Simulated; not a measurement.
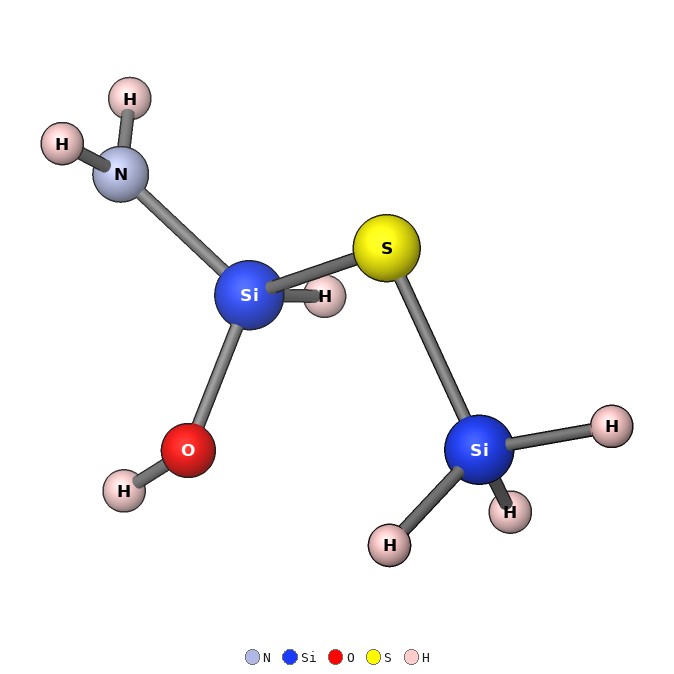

The structure as it stands in the input.

Input file:

```yaml
crystal:
  periodic: [false, false, false]
  atoms:
    - {symbol: N, position_ang: [-2.292152, -0.698398, 0.657900]}
    - {symbol: Si, position_ang: [-0.657050, -0.606441, 0.194777]}
    - {symbol: O, position_ang: [0.327317, -0.188778, 1.443436]}
    - {symbol: S, position_ang: [-0.313561, 0.914465, -1.256488]}
    - {symbol: Si, position_ang: [1.807131, 1.092585, -1.027526]}
    - {symbol: H, position_ang: [-2.809681, 0.118690, 0.939536]}
    - {symbol: H, position_ang: [-2.889606, -1.397180, 0.247705]}
    - {symbol: H, position_ang: [-0.314837, -1.946158, -0.341926]}
    - {symbol: H, position_ang: [0.321976, -0.771244, 2.205919]}
    - {symbol: H, position_ang: [2.432366, -0.247867, -0.896280]}
    - {symbol: H, position_ang: [2.171440, 1.932113, 0.137659]}
    - {symbol: H, position_ang: [2.293655, 1.743009, -2.270714]}
basis:
  gaussian: {orbitals: "6-31G*"}
magnetization: {spin_polarized: true, initial_magnetization: 0}
hamiltonian: {xc: {name: BLYP}}
md: {timestep: 0.5 fs, n_steps: 30, ensemble: nvt_nose_hoover, temperature: 700, initial_velocities: maxwell_boltzmann, seed: 368}
```

It was started with:

```sh
dft run in.yaml --threads 4 --pin off --events-out ev --progress --plain --max-ram 10444MiB
```

What the program printed (its end):

```
mean field -30241.17443385 eV, -1111.3426622396 hartree, gradient 8.2e-6 eV, S^2 0.000000; 1 other end points of the search recorded, 0 dependent functions left out
the calculation of the forces begins
reference -30241.17480648 eV, -1111.3426759335 hartree; 33, 33 occupied and 68, 68 virtual orbitals, 1253 factors
md step    30: t =    15.00 fs  T =   446.8 K  F+E_penalty+E_count = -30241.17443385 eV  E_kin = 0.577496 eV  conserved = -30240.60023529 eV  (31 SCF iters)
Total energy: -30241.17480648 eV, -1111.3426759335 hartree
Atom 0 at    -2.379980    -0.736055     0.682546 Å, force    -0.933042    -1.190375    -1.157243 eV/Å
Atom 1 at    -0.702878    -0.614787     0.243341 Å, force     0.018467     0.532506     0.177954 eV/Å
Atom 2 at     0.408395    -0.202298     1.446015 Å, force    -0.342600     0.378443    -0.619269 eV/Å
Atom 3 at    -0.299098     0.924875    -1.316324 Å, force    -0.199173    -0.454441     0.519302 eV/Å
Atom 4 at     1.841782     1.110226    -1.034530 Å, force    -0.479246     0.492522     1.374844 eV/Å
Atom 5 at    -3.053335    -0.112354     1.133261 Å, force     0.420265     0.311936    -0.069483 eV/Å
Atom 6 at    -2.900470    -1.319189    -0.052921 Å, force     0.738381     0.805092     1.281766 eV/Å
Atom 7 at    -0.496974    -1.987827    -0.280728 Å, force     0.223561    -0.096977    -0.193311 eV/Å
Atom 8 at     0.515002    -0.672182     2.286821 Å, force    -0.218758    -0.402147     0.169222 eV/Å
Atom 9 at     2.418450    -0.221115    -0.818413 Å, force     0.455565    -0.450339    -0.494649 eV/Å
Atom 10 at     2.267951     1.861340     0.194151 Å, force    -0.199451    -0.013578     0.040903 eV/Å
Atom 11 at     2.239691     2.030483    -2.078529 Å, force     0.516031     0.087360    -1.030034 eV/Å
Dipole moment:    -0.236625    -0.373066     0.378604 e Å
```

The calculation finished and met its thresholds.

Timing: the run behind this (12 atoms in its input) needed 55 s on 4 threads of Arm Neoverse V2. The host was shared with other jobs. The program was a development build.
